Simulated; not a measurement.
# A Si vacancy in alpha-quartz SiO2, 71 atoms, charge 0, part 2 of 3

unnamed code, PAW. Earlier steps stand in the parts before.

### Step 3. HSE06 single point

File in.yaml:

```yaml
crystal:
  lattice:
    - [9.901639, 0.000000, 0.000000]
    - [-4.950819, 8.575071, 0.000000]
    - [0.000000, 0.000000, 10.885880]
  atoms:
    - { symbol: Si, position: [0.226078, 0.988755, 0.169282] }
    - { symbol: Si, position: [0.271614, 0.018065, 0.648165] }
    - { symbol: Si, position: [0.244303, 0.511958, 0.156954] }
    - { symbol: Si, position: [0.218118, 0.478004, 0.645833] }
    - { symbol: Si, position: [0.772824, 0.012811, 0.184121] }
    - { symbol: Si, position: [0.727648, 0.993394, 0.663496] }
    - { symbol: Si, position: [0.715682, 0.486492, 0.181100] }
    - { symbol: Si, position: [0.741516, 0.515082, 0.669013] }
    - { symbol: Si, position: [0.017838, 0.271804, 0.351204] }
    - { symbol: Si, position: [0.988528, 0.226169, 0.830004] }
    - { symbol: Si, position: [0.993278, 0.727970, 0.335842] }
    - { symbol: Si, position: [0.012613, 0.773065, 0.815160] }
    - { symbol: Si, position: [0.477957, 0.218311, 0.353445] }
    - { symbol: Si, position: [0.511751, 0.244712, 0.842416] }
    - { symbol: Si, position: [0.514845, 0.741720, 0.330277] }
    - { symbol: Si, position: [0.486241, 0.715725, 0.818232] }
    - { symbol: Si, position: [0.248090, 0.248332, 0.999684] }
    - { symbol: Si, position: [0.262021, 0.768790, 0.992003] }
    - { symbol: Si, position: [0.260103, 0.747110, 0.498870] }
    - { symbol: Si, position: [0.768603, 0.262252, 0.007279] }
    - { symbol: Si, position: [0.746870, 0.260217, 0.500552] }
    - { symbol: Si, position: [0.754796, 0.754968, 0.999665] }
    - { symbol: Si, position: [0.765119, 0.765362, 0.499621] }
    - { symbol: O, position: [0.191019, 0.115177, 0.104841] }
    - { symbol: O, position: [0.268908, 0.144716, 0.547477] }
    - { symbol: O, position: [0.192697, 0.623859, 0.087681] }
    - { symbol: O, position: [0.188330, 0.619389, 0.608483] }
    - { symbol: O, position: [0.744260, 0.137773, 0.111756] }
    - { symbol: O, position: [0.703653, 0.131434, 0.607710] }
    - { symbol: O, position: [0.698398, 0.615651, 0.101085] }
    - { symbol: O, position: [0.697048, 0.638152, 0.610040] }
    - { symbol: O, position: [0.339893, 0.067307, 0.286790] }
    - { symbol: O, position: [0.402938, 0.102264, 0.752373] }
    - { symbol: O, position: [0.404420, 0.610359, 0.232921] }
    - { symbol: O, position: [0.364897, 0.553423, 0.744629] }
    - { symbol: O, position: [0.918938, 0.102817, 0.281571] }
    - { symbol: O, position: [0.847950, 0.061835, 0.778807] }
    - { symbol: O, position: [0.850395, 0.565794, 0.285343] }
    - { symbol: O, position: [0.906432, 0.614282, 0.739099] }
    - { symbol: O, position: [0.422789, 0.246881, 0.494513] }
    - { symbol: O, position: [0.410130, 0.276271, 0.942365] }
    - { symbol: O, position: [0.415156, 0.759650, 0.439545] }
    - { symbol: O, position: [0.407452, 0.775894, 0.919421] }
    - { symbol: O, position: [0.911765, 0.315364, 0.435143] }
    - { symbol: O, position: [0.925496, 0.307049, 0.927875] }
    - { symbol: O, position: [0.930298, 0.793916, 0.445665] }
    - { symbol: O, position: [0.910444, 0.799571, 0.919183] }
    - { symbol: O, position: [0.144623, 0.269025, 0.451705] }
    - { symbol: O, position: [0.114935, 0.191126, 0.894506] }
    - { symbol: O, position: [0.131309, 0.704054, 0.391754] }
    - { symbol: O, position: [0.137631, 0.744538, 0.887472] }
    - { symbol: O, position: [0.619315, 0.188476, 0.390815] }
    - { symbol: O, position: [0.623648, 0.193058, 0.911634] }
    - { symbol: O, position: [0.637902, 0.697199, 0.389203] }
    - { symbol: O, position: [0.615462, 0.698539, 0.898246] }
    - { symbol: O, position: [0.101874, 0.403264, 0.247062] }
    - { symbol: O, position: [0.067100, 0.339937, 0.712477] }
    - { symbol: O, position: [0.061747, 0.848187, 0.220486] }
    - { symbol: O, position: [0.102552, 0.919183, 0.717701] }
    - { symbol: O, position: [0.553386, 0.365105, 0.254688] }
    - { symbol: O, position: [0.610133, 0.404786, 0.766405] }
    - { symbol: O, position: [0.614050, 0.906629, 0.260179] }
    - { symbol: O, position: [0.565516, 0.850455, 0.713998] }
    - { symbol: O, position: [0.275793, 0.410263, 0.057039] }
    - { symbol: O, position: [0.246696, 0.422885, 0.504755] }
    - { symbol: O, position: [0.306928, 0.925736, 0.071372] }
    - { symbol: O, position: [0.315312, 0.911899, 0.564484] }
    - { symbol: O, position: [0.775898, 0.407738, 0.079913] }
    - { symbol: O, position: [0.759360, 0.415295, 0.559785] }
    - { symbol: O, position: [0.799386, 0.910616, 0.080148] }
    - { symbol: O, position: [0.793560, 0.930503, 0.553577] }
  symmetry: { detect: false }
kpoints:
  mp_grid: { grid: [1, 1, 1], shift: [0.25, 0.25, 0.25] }
hamiltonian:
  xc: hse06
scf:
  occupations: { method: fermi_dirac, width: 0.01 }
output:
  forces: true
  eigenvalues: true
  populations: true
  eigenstates: { kpoints: [[0.25, 0.25, 0.25]], e_range: [-6.0, 6.0], localisation: true }
  write_density: true
  write_potential: true
  elf: true
  volumetric_format: npy
```

On the command line:

```
dft run in.yaml --threads 4 --pin off --max-ram 42750MiB --runs-dir r --events-out ev --progress --plain --backend cuda --devices 0, --max-vram 37GiB
```

Standard output:

```text
Pseudopotentials: kind: paw
Functional definition: HSE06
  parameter a = 0.25
  parameter omega = 0.11/bohr
  exchange = pbe_x - a*pbe_x_sr(omega) + a*exact_x_sr(omega)
  correlation = pbe_c
Crystal: 71 atoms, lattice volume = 924.290 Å³
Basis set: ecut = 420 eV, 18049 PW (Γ), exchange–correlation on 144×144×150 points (8 copies of the dense FFT grid, shifted against one another)
Bands: 261, of which v1, the nominal top of the filled ones, is band 190 counted from 1 (189 counted from 0)
Symmetry: 1 space group operations
k-points: 1
Non-local potential: Si, projectors of the file, l = 0: 2, l = 1: 2, l = 2: 2
Non-local potential: O, projectors of the file, l = 0: 2, l = 1: 2, l = 2: 1
PAW form: soft (Blöchl's): semilocal exchange-correlation on the pseudo side does not see the compensation charge
PAW frozen core: Si, regenerated for the run's functional, and the local potential with it (the file was generated under x = pbe(κ = 0.804, μ = 0.2195149727645171), c = pbe(β = 0.06672455060314922))
PAW frozen core: O, regenerated for the run's functional, and the local potential with it (the file was generated under x = pbe(κ = 0.804, μ = 0.2195149727645171), c = pbe(β = 0.06672455060314922))
PAW one-centre angular grid: Si, 110 points (default); XC on 64 Gauss nodes
PAW one-centre angular grid: O, 110 points (default); XC on 96 Gauss nodes
Initial density: superposition of atomic densities (neutral atoms: chi_scale 0, normalization atom), corrected by the library's trained network
Initial wavefunctions: pseudopotential atomic-orbital guess
Functional: x = pbe(κ = 0.804, μ = 0.2195149727645171), c = pbe(β = 0.06672455060314922), warm-up for x = pbe(κ = 0.804, μ = 0.2195149727645171) + 0.25 (exact − pbe) at short range (hse, ω = 0.20786987370883472 Å⁻¹), c = pbe(β = 0.06672455060314922); HSE06 as pw.x's `hse` composes it (authors' and Libxc's form: `xc: wpbeh`)
SCF iter   1: F=—  HF=-41927.725263 eV  |F-HF|=—  |Δ(HF+E_count)|=         —  Δρ=2.26e-3  dr2=3.33e-2  ethr=1.77e-3  ⟨swp⟩=14.0  Hψ=1526  notcnv=0
preconditioner: auto → none  [insulator: Δε(μ)=3.848 eV  Ē_g=16.566 eV  σ=0.010 eV  W_gap=1.00  n_scr=212 (ndim 8)  ℏωp=23.8 eV  f_vac=0.135  D(μ)=0.00/eV (n_scr^D=0)]
SCF iter   2: F=—  HF=-41927.741772 eV  |F-HF|=—  |Δ(HF+E_count)|=   1.65e-2  Δρ=1.15e-3  dr2=5.53e-3  ethr=8.76e-6  ⟨swp⟩=10.0  Hψ=1001  notcnv=0  defer=9
SCF iter   3: F=-41927.745450 eV  HF=-41927.745011 eV  |F-HF|=4.39e-4  |Δ(HF+E_count)|=   3.24e-3  Δρ=5.39e-4  dr2=1.43e-3  ethr=1.45e-6  ⟨swp⟩=8.0  Hψ=845  notcnv=0  defer=8
SCF 1 stopped early in 3 iterations: F = -41927.745450 eV  dr2 = 1.43e-3
Initial density: handed on by an earlier stage of this run
Initial wavefunctions: those handed on with the density
Functional: x = pbe(κ = 0.804, μ = 0.2195149727645171) + 0.25 (exact − pbe) at short range (hse, ω = 0.20786987370883472 Å⁻¹), c = pbe(β = 0.06672455060314922); HSE06 as pw.x's `hse` composes it (authors' and Libxc's form: `xc: wpbeh`)
Exchange kernel: α = 0.2500, screened, ω = 0.2079 Å⁻¹, Wigner–Seitz truncation, v(0) = 895.0449 eV·Å³, q-mesh 1×1×1, nearest image of the exchange supercell L = 9.90 Å, pair-density grid 45×45×54, without the augmentation charges, whose exchange is taken in its separable form (sized by the pseudopotential files, 60×60×75 at the most)
Frozen-core exchange: fock
SCF iter   1: F=—  HF=-41934.637053 eV  |F-HF|=—  |Δ(HF+E_count)|=         —  Δρ=6.99e-3  dr2=3.40e-1  ethr=3.75e-6  ⟨swp⟩=12.0  Hψ=1384  notcnv=0
preconditioner: auto → none  [insulator: Δε(μ)=6.124 eV  Ē_g=19.101 eV  σ=0.010 eV  W_gap=1.00  n_scr=212 (ndim 8)  ℏωp=23.8 eV  f_vac=0.134  D(μ)=0.00/eV (n_scr^D=0)]
SCF iter   2: F=—  HF=-41934.525385 eV  |F-HF|=—  |Δ(HF+E_count)|=   1.12e-1  Δρ=3.85e-3  dr2=5.45e-2  ethr=3.75e-6  ⟨swp⟩=5.0  Hψ=1021  notcnv=0
SCF iter   3: F=—  HF=-41934.640785 eV  |F-HF|=—  |Δ(HF+E_count)|=   1.15e-1  Δρ=1.60e-3  dr2=2.19e-2  ethr=3.75e-6  ⟨swp⟩=6.0  Hψ=889  notcnv=0
iter 4 solved again at ethr=8.54e-8 eV; its pass at ethr=3.75e-6 eV (dr2=3.24e-4 eV) is discarded
SCF iter   4: F=—  HF=-41934.633761 eV  |F-HF|=—  |Δ(HF+E_count)|=   7.02e-3  Δρ=2.23e-4  dr2=5.24e-4  ethr=8.54e-8  ⟨swp⟩=3.0  Hψ=1187  notcnv=0
SCF iter   5: F=—  HF=-41934.635276 eV  |F-HF|=—  |Δ(HF+E_count)|=   1.52e-3  Δρ=2.54e-4  dr2=5.25e-4  ethr=8.54e-8  ⟨swp⟩=8.0  Hψ=817  notcnv=0
SCF iter   6: F=—  HF=-41934.635147 eV  |F-HF|=—  |Δ(HF+E_count)|=   1.29e-4  Δρ=7.66e-5  dr2=6.08e-5  ethr=8.54e-8  ⟨swp⟩=4.0  Hψ=608  notcnv=0
SCF iter   7: F=-41934.635131 eV  HF=-41934.635133 eV  |F-HF|=1.70e-6  |Δ(HF+E_count)|=   1.40e-5  Δρ=1.81e-5  dr2=1.37e-5  ethr=1.30e-8  ⟨swp⟩=4.0  Hψ=471  notcnv=0
SCF 2 stopped early in 7 iterations: F = -41934.635131 eV  dr2 = 1.37e-5
  Residual-converged pass: ⟨swp⟩=4.0  Hψ=708  notcnv=0  max |occ|·‖R‖ = 5.0e-6 eV (tolerance 6.7e-6 eV)  dr2=1.37e-5  dr2_onsite=1.37e-7  max |Δocc| = 0.0e0
hybrid outer 1: dexx = +1.364e-1 eV, tail = 1.34e-4 eV
SCF iter   1: F=—  HF=-41934.633637 eV  |F-HF|=—  |Δ(HF+E_count)|=         —  Δρ=5.13e-5  dr2=1.99e-5  ethr=1.76e-7  ⟨swp⟩=17.0  Hψ=860  notcnv=0
preconditioner: auto → none  [insulator: Δε(μ)=6.118 eV  Ē_g=19.079 eV  σ=0.010 eV  W_gap=1.00  n_scr=212 (ndim 8)  ℏωp=23.8 eV  f_vac=0.145  D(μ)=0.00/eV (n_scr^D=0)]
SCF iter   2: F=—  HF=-41934.633633 eV  |F-HF|=—  |Δ(HF+E_count)|=   4.21e-6  Δρ=1.28e-5  dr2=6.47e-7  ethr=4.33e-9  ⟨swp⟩=4.0  Hψ=475  notcnv=0
SCF iter   3: F=—  HF=-41934.633635 eV  |F-HF|=—  |Δ(HF+E_count)|=   1.79e-6  Δρ=8.17e-6  dr2=3.01e-7  ethr=8.93e-11  ⟨swp⟩=7.0  Hψ=898  notcnv=0  defer=7
SCF iter   4: F=-41934.633635 eV  HF=-41934.633635 eV  |F-HF|=2.69e-9  |Δ(HF+E_count)|=   4.17e-8  Δρ=1.30e-6  dr2=1.37e-8  ethr=7.03e-11  ⟨swp⟩=6.0  Hψ=529  notcnv=0
SCF 3 converged in 4 iterations: F = -41934.633635 eV  dr2 = 1.37e-8
  Residual-converged pass: ⟨swp⟩=3.0  Hψ=594  notcnv=0  max |occ|·‖R‖ = 2.1e-6 eV (tolerance 2.6e-6 eV)  dr2=1.52e-8  dr2_onsite=6.07e-10  max |Δocc| = 0.0e0
[... from here the SCF cycle lines were not kept, up to the last twenty ...]
hybrid outer 2: dexx = +1.795e-6 eV, tail = 4.70e-8 eV, Δε = 7.02e-4 eV (about 1.37e-5 eV left of the loop's levels), ΔF = 1.03e-2 eV/Å (tail 9.75e-4)
NSCF: frozen V_eff on 1 k-points
hybrid SCF converged: 2 outer / 11 inner (+3 warm-up), last move |dexx| = 1.79e-6 eV, tail = 4.70e-8 eV
Stability not checked: this state was not tested for a lower state beside it, because the functional holds exact exchange (a hybrid, or Hartree-Fock), whose exchange loop this test does not read (fock_operator; see scf.lower_state_search)
Free energy (F): -41934.633635 eV
Harris-Foulkes:  -41934.633635 eV  (|F-HF|=2.69e-9)
Internal energy: -41934.633635 eV  (E = F + TS)
E sigma→0 (E₀):  -41934.633635 eV
Fermi energy:    4.903656 eV
--- Per-component energies (eV) ---
  E_band       = -2447.832319
  E_kinetic    = 9633.993400
  E_local      = -24232.017938  (includes V_loc(G=0)·N_el)
  E_nonlocal   = 2788.496076
  E_hartree    = 8773.890251
  E_xc         = -3891.197469
  E_vxc        = -4494.484088  (∫ρ·V_xc dr)
  E_exx        = -1094.657924  (= α·E_x^exact, valence–valence)
  E_paw        = -19293.182492  (= ΣΔE_a)
  E_vpaw       = -1502.414278  (= ΣTr[D̂ρ^β])
  E_aug_tail   = 0.122601  (compensation charges beyond the density's cutoff)
  E_ewald      = -14617.440660
  E_core_change = -2.639350  (= ΣΔE_core)
  E_smearing   = -0.000000  (= −TS)
  E_closure    = -0.000130  (closes the sum)
  Σ components = -41934.633635   (vs F -41934.633635, Δ=0.00e0)
--- Forces (eV/Å), atoms counted from 1 ---
  atom   1  Si    -0.04382597     0.01438677     0.03793308
  atom   2  Si     0.06219491    -0.02018934    -0.00556530
  atom   3  Si    -0.00141700    -0.00483292     0.00302439
  atom   4  Si    -0.12139146     0.06711706     0.02628517
  atom   5  Si    -0.09558723     0.01126316    -0.04857050
  atom   6  Si    -0.03235617     0.00061013     0.01473212
  atom   7  Si     0.04312138     0.05095146    -0.02991432
  atom   8  Si     0.00065584    -0.00318631     0.00780012
  atom   9  Si    -0.05104823     0.04197598     0.00649627
  atom  10  Si     0.03337387    -0.03156542    -0.03669260
  atom  11  Si     0.01852101    -0.02791855    -0.01408662
  atom  12  Si     0.05778725    -0.07913653     0.04690557
  atom  13  Si     0.11728361    -0.07317137    -0.02434431
  atom  14  Si    -0.00530870    -0.00594565    -0.00196688
  atom  15  Si    -0.00639602    -0.00013796    -0.00759104
  atom  16  Si     0.02346030     0.06406047     0.02913787
  atom  17  Si     0.00992310     0.01566530    -0.00090219
  atom  18  Si     0.00229637    -0.02749765    -0.04933197
  atom  19  Si     0.01103177     0.04692438     0.03698601
  atom  20  Si    -0.02250835    -0.01223764     0.04813820
  atom  21  Si     0.03711686     0.03342857    -0.03637132
  atom  22  Si     0.00305516     0.00964096    -0.00123439
  atom  23  Si     0.00137019     0.00083953     0.00054568
  atom  24  O      0.22022494     0.02918829    -0.10448527
  atom  25  O      0.61599055     0.07496057     0.02794901
  atom  26  O      0.24879848     0.08347399    -0.06969959
  atom  27  O      0.27514241    -0.05108240    -0.20146637
  atom  28  O      0.13338642     0.01870605    -0.10125763
  atom  29  O      0.17452047    -0.00004079    -0.13602094
  atom  30  O      0.16785437     0.01724001    -0.04046684
  atom  31  O      0.27592481     0.02626542    -0.13857535
  atom  32  O     -0.02627439     0.18436479    -0.10693386
  atom  33  O     -0.17309935     0.12376095    -0.05916013
  atom  34  O     -0.17569499     0.07525114     0.05618141
  atom  35  O     -0.16382857     0.12100747    -0.08226912
  atom  36  O     -0.18820357     0.15880985    -0.05505047
  atom  37  O     -0.07401980     0.19786412    -0.15840945
  atom  38  O     -0.08699386     0.17741698    -0.13216500
  atom  39  O     -0.23628579     0.12317729     0.01390837
  atom  40  O     -0.29446474    -0.35660424    -0.09334323
  atom  41  O     -0.07262249    -0.13740358    -0.10158525
  atom  42  O     -0.09087410    -0.07607763    -0.13256299
  atom  43  O     -0.09140420    -0.14109511    -0.04826339
  atom  44  O      0.02626148    -0.24588295    -0.05490654
  atom  45  O     -0.05881933    -0.25011313    -0.04854632
  atom  46  O     -0.12494109    -0.19955725    -0.13936243
  atom  47  O     -0.01767040    -0.15815942    -0.07223268
  atom  48  O     -0.24282713     0.57430370    -0.02661019
  atom  49  O     -0.08427811     0.20619774     0.10452643
  atom  50  O     -0.08821204     0.15021765     0.13439297
  atom  51  O     -0.04983701     0.12488514     0.10228860
  atom  52  O     -0.18270657     0.21341095     0.20193859
  atom  53  O     -0.05322485     0.25712986     0.06987192
  atom  54  O     -0.11573097     0.25272286     0.13861357
  atom  55  O     -0.06764024     0.15384046     0.04209827
  atom  56  O      0.19501271    -0.08798631     0.05752206
  atom  57  O      0.17351818     0.06982300     0.10672593
  atom  58  O      0.20808999     0.03505481     0.15863931
  atom  59  O      0.23246214    -0.08362664     0.05513495
  atom  60  O      0.18734474    -0.07981206     0.08119865
  atom  61  O      0.15454347    -0.11440822    -0.05698958
  atom  62  O      0.22421837    -0.14390896    -0.01357199
  atom  63  O      0.19729880     0.01405503     0.13215373
  atom  64  O     -0.08213756    -0.13136694     0.10096025
  atom  65  O     -0.16013250    -0.43379468     0.09299986
  atom  66  O     -0.18765680    -0.17645261     0.04882369
  atom  67  O     -0.22673931    -0.09921632     0.05224185
  atom  68  O     -0.07737143    -0.14925326     0.04935662
  atom  69  O     -0.01929125    -0.11709297     0.13282478
  atom  70  O     -0.12916084    -0.09386677     0.07252884
  atom  71  O     -0.11017047    -0.20794391     0.13964854
  max |Σ_I F_I| component: 5.74e-4 eV/Å
--- Band table (eV) ---
  k-point 0: bands = [... 178 lower levels ..., "0.5108", "0.5652", "0.5952", "0.6486", "0.6859", "0.7409", "0.8082", "0.8376", "1.0730", "1.4669", "1.6503", "1.8448", "7.9625", "8.0998", "9.2833", "9.8583", "9.9707", "10.1710", "10.4906", "10.7571", "11.0997", "11.2037", "11.3914", "11.4245", ... 59 higher levels ...]
--- Löwdin populations: 71 sites ---
  site symbol       q [e]
     0     Si      2.1424
     1     Si      2.1503
     2     Si      2.1401
     3     Si      2.1542
     4     Si      2.1470
     5     Si      2.1441
     6     Si      2.1454
     7     Si      2.1433
     8     Si      2.1503
     9     Si      2.1424
    10     Si      2.1441
    11     Si      2.1470
    12     Si      2.1541
    13     Si      2.1401
    14     Si      2.1433
    15     Si      2.1454
    16     Si      2.1423
    17     Si      2.1421
    18     Si      2.1474
    19     Si      2.1422
    20     Si      2.1474
    21     Si      2.1449
    22     Si      2.1548
    23      O      6.8174
    24      O      6.3820
    25      O      6.8178
    26      O      6.8122
    27      O      6.8262
    28      O      6.8163
    29      O      6.8151
    30      O      6.8175
    31      O      6.8137
    32      O      6.8185
    33      O      6.8172
    34      O      6.8068
    35      O      6.8077
    36      O      6.8180
    37      O      6.8171
    38      O      6.8180
    39      O      6.4191
    40      O      6.8221
    41      O      6.8210
    42      O      6.8214
    43      O      6.8170
    44      O      6.8155
    45      O      6.8151
    46      O      6.8164
    47      O      6.3819
    48      O      6.8174
    49      O      6.8164
    50      O      6.8262
    51      O      6.8122
    52      O      6.8178
    53      O      6.8175
    54      O      6.8151
    55      O      6.8184
    56      O      6.8136
    57      O      6.8180
    58      O      6.8076
    59      O      6.8067
    60      O      6.8172
    61      O      6.8179
    62      O      6.8170
    63      O      6.8222
    64      O      6.4192
    65      O      6.8155
    66      O      6.8170
    67      O      6.8214
    68      O      6.8210
    69      O      6.8165
    70      O      6.8151
  spilling = 0.013441 (of n_electrons = 380.000000)
```

Wall time 34 s (1 × NVIDIA H100 80GB HBM3 with 4 threads of AMD EPYC 7R13, shared host); peak host memory 2.6 GiB.

At the single k point (¼, ¼, ¼) the filled levels end at 1.845 eV and the empty ones begin at 7.963 eV, a spacing of 6.12 eV.

The states next to the gap (eigenstates.tsv), from the top filled level:

```tsv
level (eV)	spin	filling	atoms sharing it	main element	its share	largest atom
-0.38	both	2.00	5.6	O	0.95	O48 (0.26)
-0.19	both	2.00	6.1	O	0.96	O48 (0.23)
0.00	both	2.00	6.1	O	0.94	O40 (0.22)
6.12	both	0.00	9.0	O	0.83	O48 (0.18)
6.26	both	0.00	8.4	O	0.82	O25 (0.19)
```

The largest force by HSE06 is 0.62 eV/Å, on O48: the geometry is not this level's minimum.

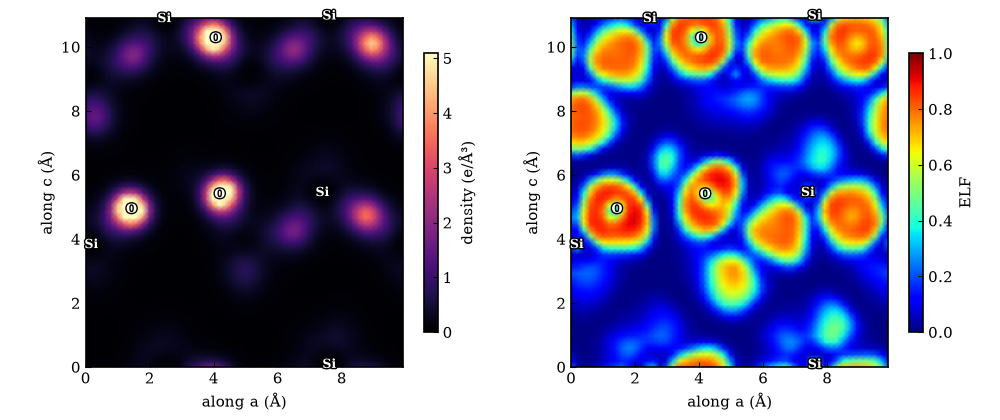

Density (left) and ELF (right) in a lattice plane of the grid's cell (edges 9.90 and 10.89 Å, at 0.262 of the third edge), which holds Si and O. Only atoms in the plane are labelled; the density scale stops at 5.09 e/Å³. Both are smooth fields of the valence electrons: close to the nuclei they are not physical.

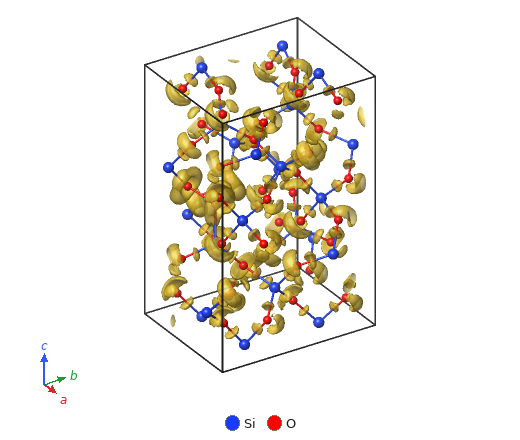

Surface of ELF = 0.84, drawn in one cell.

The highest ELF values outside the cores: 0.92 beside O, off the lines to its neighbours, 0.7 Å from O; 0.90 on the O–Si line, 0.7 Å from O; 0.86 in the shell around O, 0.7 Å from O.

[end of part 2 of 3]
